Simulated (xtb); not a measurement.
# Run report: C$_{2}$H$_{3}$AlN, frequency calculation (part 1 of 2)

System: C$_{2}$H$_{3}$AlN, multiplicity 2, SMILES [CH3][Al][C]#N.
Method: GFN2-xTB (xtb 6.7.1 later snapshot).

The geometry was optimised with GFN2-xTB.

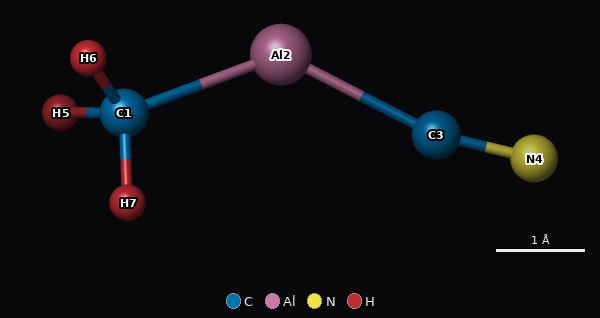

*The structure (ball-and-stick view, seen at a tilt; atoms are numbered from 1 in the order of the input). Sticks mark near contacts.*

Bond lengths as drawn: Al–C 2.00 to 2.01 Å, C–H 1.10 Å and C–N 1.16 Å.

**The input (struc.xyz)**
```
7

C     -0.73974100     0.96399500    -0.43268100
Al     0.81533200     0.13190700     0.52490000
C      1.31534500    -1.79488600     0.73237200
N      1.83334600    -2.79147900     1.00732200
H     -0.40531000     1.63445900    -1.23432700
H     -1.35446400     1.56538600     0.24886400
H     -1.40350800     0.22251800    -0.89205000
```

Run on 1 thread of Arm Neoverse V1, 24 GiB of memory available, shared host.

Launched with:
```bash
xtb struc.xyz --hess --raman --ptb -u 1 | tee xtb.out
```

**What the program printed**
```
* xtb version 6.7.1
   ID    Z sym.   atoms
    1    6 C      1, 3
    2   13 Al     2
    3    7 N      4
    4    1 H      5-7

           -------------------------------------------------
          |                Calculation Setup                |
           -------------------------------------------------

          program call               : xtb struc.xyz --hess --raman --ptb -u 1
          coordinate file            : struc.xyz
          omp threads                :                     1

           -------------------------------------------------
          |                 G F N 2 - x T B                 |
           -------------------------------------------------

      * Hamiltonian:
        H0-scaling (s, p, d)           1.850000    2.230000    2.230000
        zeta-weighting                 0.500000
      * Dispersion:
        s8                             2.700000
        a1                             0.520000
        a2                             5.000000
        s9                             5.000000
      * Repulsion:
        kExp                           1.500000    1.000000
        rExp                           1.000000
      * Coulomb:
        alpha                          2.000000
        third order                    shell-resolved
        anisotropic                    true
        a3                             3.000000
        a5                             4.000000
        cn-shift                       1.200000
        cn-exp                         4.000000
        max-rad                        5.000000

          ...................................................
          :                      SETUP                      :
          :.................................................:
          :  # basis functions                  25          :
          :  # atomic orbitals                  24          :
          :  # shells                           12          :
          :  # electrons                        19          :
          :  max. iterations                   250          :
          :  Hamiltonian                  GFN2-xTB          :
          :  restarted?                      false          :
          :  GBSA solvation                  false          :
          :  PC potential                    false          :
          :  electronic temp.          300.0000000     K    :
          :  accuracy                    1.0000000          :
          :  -> integral cutoff          0.2500000E+02      :
          :  -> integral neglect         0.1000000E-07      :
          :  -> SCF convergence          0.1000000E-05 Eh   :
          :  -> wf. convergence          0.1000000E-03 e    :
          :  Broyden damping             0.4000000          :
          :  net charge                          0          :
          :  unpaired electrons                  1          :
          ...................................................

 iter      E             dE          RMSdq      gap      omega  full diag
   1     -9.7536431 -0.975364E+01  0.167E+01    1.47       0.0  T
   2     -9.7482250  0.541810E-02  0.890E+00    1.51       1.0  T
   3     -9.5631435  0.185081E+00  0.822E+00    1.83       1.0  T
   4     -9.8205044 -0.257361E+00  0.166E+00    1.62       1.0  T
   5     -9.8219987 -0.149421E-02  0.828E-01    1.61       1.0  T
   6     -9.8220107 -0.120894E-04  0.272E-01    1.65       1.0  T
   7     -9.8223482 -0.337470E-03  0.179E-01    1.63       1.0  T
   8     -9.8223541 -0.587753E-05  0.973E-02    1.63       1.0  T
   9     -9.8223591 -0.503478E-05  0.330E-02    1.63       1.1  T
  10     -9.8223594 -0.319327E-06  0.102E-02    1.63       3.7  T
  11     -9.8223596 -0.118078E-06  0.246E-03    1.63      15.4  T
  12     -9.8223596 -0.741352E-08  0.934E-04    1.63      40.5  T
  13     -9.8223596 -0.210411E-09  0.494E-04    1.63      76.5  T

   *** convergence criteria satisfied after 13 iterations ***

         #    Occupation            Energy/Eh            Energy/eV
      -------------------------------------------------------------
         1        2.0000           -0.6205428             -16.8858
       ...           ...                  ...                  ...
         4        2.0000           -0.4760928             -12.9551
         5        2.0000           -0.4758359             -12.9482
         6        2.0000           -0.4594440             -12.5021
         7        2.0000           -0.4590344             -12.4910
         8        2.0000           -0.4333912             -11.7932
         9        2.0000           -0.3877035             -10.5499
        10        1.0000           -0.3077538              -8.3744 (HOMO)
        11                         -0.2479327              -6.7466 (LUMO)
        12                         -0.2376072              -6.4656
        13                         -0.1927316              -5.2445
        14                         -0.1853720              -5.0442
        15                         -0.1233339              -3.3561
       ...                                ...                  ...
        24                          0.9498879              25.8478
      -------------------------------------------------------------
                  HL-Gap            0.0598212 Eh            1.6278 eV
             Fermi-level           -0.3127860 Eh           -8.5113 eV

 SCC (total)                   0 d,  0 h,  0 min,  0.004 sec
 SCC setup                      ...        0 min,  0.000 sec (  1.718%)
 Dispersion                     ...        0 min,  0.000 sec (  0.829%)
 classical contributions        ...        0 min,  0.000 sec (  0.184%)
 integral evaluation            ...        0 min,  0.000 sec ( 13.693%)
 iterations                     ...        0 min,  0.002 sec ( 60.497%)
 molecular gradient             ...        0 min,  0.001 sec ( 20.691%)
 printout                       ...        0 min,  0.000 sec (  2.025%)

         :::::::::::::::::::::::::::::::::::::::::::::::::::::
         ::                     SUMMARY                     ::
         :::::::::::::::::::::::::::::::::::::::::::::::::::::
         :: total energy              -9.662078159852 Eh    ::
         :: gradient norm              0.000033066141 Eh/a0 ::
         :: HOMO-LUMO gap              1.627816755732 eV    ::
         ::.................................................::
         :: SCC energy                -9.822359948903 Eh    ::
         :: -> isotropic ES            0.018725683379 Eh    ::
         :: -> anisotropic ES          0.003781478780 Eh    ::
         :: -> anisotropic XC          0.012791146338 Eh    ::
         :: -> dispersion             -0.002910285276 Eh    ::
         :: repulsion energy           0.160281789052 Eh    ::
         :: add. restraining           0.000000000000 Eh    ::
         :: total charge               0.000000000000 e     ::
         :::::::::::::::::::::::::::::::::::::::::::::::::::::

           -------------------------------------------------
          |                Numerical Hessian                |
           -------------------------------------------------
step length          :   0.00500
SCC accuracy         :   0.30000
Hessian scale factor :   1.00000
frozen atoms in %    :   0.00000    0
RMS gradient         :   0.00003
estimated CPU  time      0.00 min
Hessian matrix computed using GFN2-xTB.

           -------------------------------------------------
          |                      P T B                      |
           -------------------------------------------------

                              @@@ @

Calculating vibrational intensities using PTB ...
estimated CPU  time      0.01 min
... done.

writing file <hessian>, containing the non-mass-weighted Hessian matrix in atomic units (Eₕ/Bohr²).

 projected vibrational frequencies (cm⁻¹)
eigval :       -0.00    -0.00     0.00     0.00     0.00     0.00
eigval :       24.06    43.23    84.91   184.76   432.80   477.94
eigval :      519.47   622.36  1270.50  1429.75  1430.93  2230.75
eigval :     2901.46  2905.77  2916.94
           -------------------------------------------------
          |                Property Printout                |
           -------------------------------------------------

    * Orbital Energies and Occupations

         #    Occupation            Energy/Eh            Energy/eV
      -------------------------------------------------------------
         1        2.0000           -0.6205437             -16.8859
         2        2.0000           -0.5852895             -15.9265
         3        2.0000           -0.5003723             -13.6158
         4        2.0000           -0.4760927             -12.9551
         5        2.0000           -0.4758359             -12.9482
         6        2.0000           -0.4594447             -12.5021
         7        2.0000           -0.4590351             -12.4910
         8        2.0000           -0.4333915             -11.7932
         9        2.0000           -0.3877046             -10.5500
        10        1.0000           -0.3077533              -8.3744 (HOMO)
        11                         -0.2479329              -6.7466 (LUMO)
        12                         -0.2376074              -6.4656
        13                         -0.1927308              -5.2445
        14                         -0.1853712              -5.0442
        15                         -0.1233332              -3.3561
        16                         -0.1068912              -2.9087
        17                         -0.0561854              -1.5289
        18                         -0.0011790              -0.0321
        19                          0.1770766               4.8185
        20                          0.2029168               5.5216
        21                          0.2054851               5.5915
       ...                                ...                  ...
        24                          0.9498881              25.8478
      -------------------------------------------------------------
                  HL-Gap            0.0598204 Eh            1.6278 eV
             Fermi-level           -0.3127860 Eh           -8.5113 eV

     #   Z          covCN         q      C6AA      α(0)
     1   6          3.605    -0.217    25.463     7.293
     2  13          1.671     0.267   193.832    34.087
     3   6          1.746    -0.028    32.034     9.155
     4   7          0.912    -0.205    25.446     7.295
Refinement of some symmetry elements was terminated before convergence was reached.
Some symmetry elements may remain unidentified.
Molecule has the following symmetry elements: (sigma)
It seems to be the Cs point group
     5   1          0.924     0.063     2.169     2.303
     6   1          0.924     0.063     2.166     2.302
     7   1          0.924     0.056     2.244     2.343

 Mol. C6AA /au·bohr⁶  :       1108.678152
 Mol. C8AA /au·bohr⁸  :      51718.076972
 Mol. α(0) /au        :         64.777255
```
